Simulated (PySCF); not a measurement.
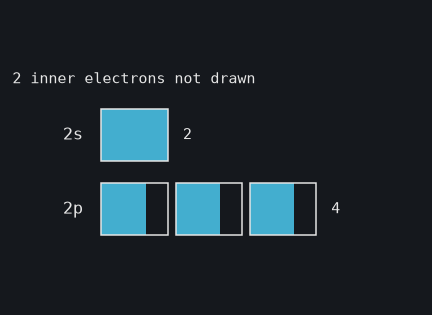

*The outer shells of the nominal configuration: a box for each of the 2l + 1 orbitals, shaded by the share of the shell that is filled, with the electron count at the right.*

# Run report: O, atomic calculation

O, configuration 1s2 2s2 2p4, multiplicity 3. Computed at this level: unrestricted M06-2X, STO-3G, non-relativistic, point nucleus (PySCF).

Input file:
```python
from pyscf import gto, scf, dft, mp, cc
import basis_set_exchange as bse
mol = gto.M(atom="O 0 0 0", charge=0, spin=2, symmetry="D2h",
            basis=gto.basis.parse(bse.get_basis("STO-3G", elements=["O"], fmt="nwchem", header=False)))
mf = dft.UKS(mol, xc="M062X")
mf.irrep_nelec = {'Ag': (2, 2), 'B1u': (1, 0), 'B2u': (1, 1), 'B3u': (1, 0)}
mf.kernel()
```

The script is an equivalent of what the driver set up; the driver started from orbitals of its own, so the log can be shorter than this script's would be, and it computed the properties (radii, ⟨L²⟩, response) afterwards. It held the occupations shell by shell, which the script's counts by irreducible representation don't always enforce.

The run was one of a batch that the task file lists, launched with:
```bash
OMP_NUM_THREADS=1 python <driver script> TASK.json OUT
```

Output (extracts):
```
damping factor = 0
level_shift factor = 0
DIIS = <class 'pyscf.scf.diis.CDIIS'>
diis_start_cycle = 1
diis_space = 10
diis_damp = 0
SCF conv_tol = 1e-09
SCF conv_tol_grad = None
number electrons alpha = 5  beta = 3
XC functionals = M062X
    Y. Zhao and D. G. Truhlar.,  Theor. Chem. Acc. 120, 215 (2008)
    Y. Zhao and D. G. Truhlar.,  Theor. Chem. Acc. 120, 215 (2008)
cycle= 1 E= -74.0413371114142  delta_E= -1.42e-14  |g|=    0  |ddm|= 7.07e-16
converged SCF energy = -74.0413371114142  <S^2> = 2  2S+1 = 3
```

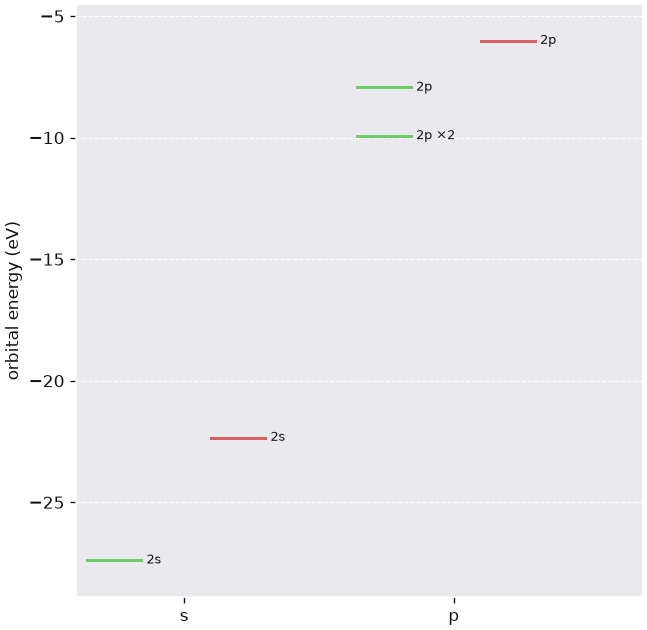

*Orbital energies of the mean field, from the top down to −27.4 eV, by angular momentum, α spin at the left of each column and β at the right; ×n counts the orbitals under one label.*

The highest filled orbital is 2p β at −6.01 eV, the lowest empty one p β at 3.89 eV.

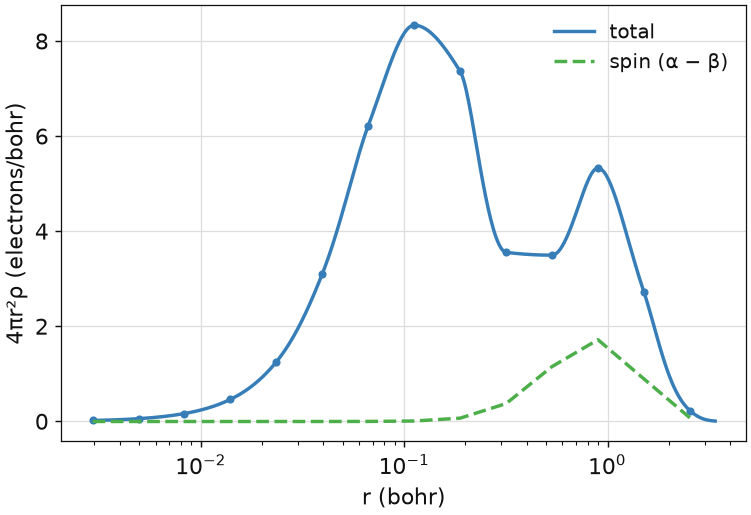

*Spherically averaged radial density 4πr²ρ of the mean field and its spin part; markers are the stored points, which are sparse, and the line is a monotone interpolation between them.*

The largest stored value is 8.34 electrons/bohr at r = 0.11 bohr. Root-mean-square radii of the shells: 1s 0.230, 2p 1.22, 2s 1.24 bohr.

Outcome:

| quantity | value |
| --- | --- |
| outcome | converged |
| total energy | −74.041337 hartree |
| kinetic energy | 73.444967 hartree |
| ⟨S²⟩ | 2.000 |
| ⟨L²⟩ | 2.00 |
| SCF iterations | 1 |
| hardware | 1 thread of Arm Neoverse N1, 40 GiB of memory available, shared host |

What is odd here:

The input is odd on purpose: minimal basis. The program ran to the end. Its numbers are those of this setting; this run alone doesn't show how far the oddity moves them.

The PySCF run behind this took 0.04 s on one thread of Arm Neoverse N1. The machine was shared, so the time is rough. Work shared with other runs, such as the integrals, isn't counted.
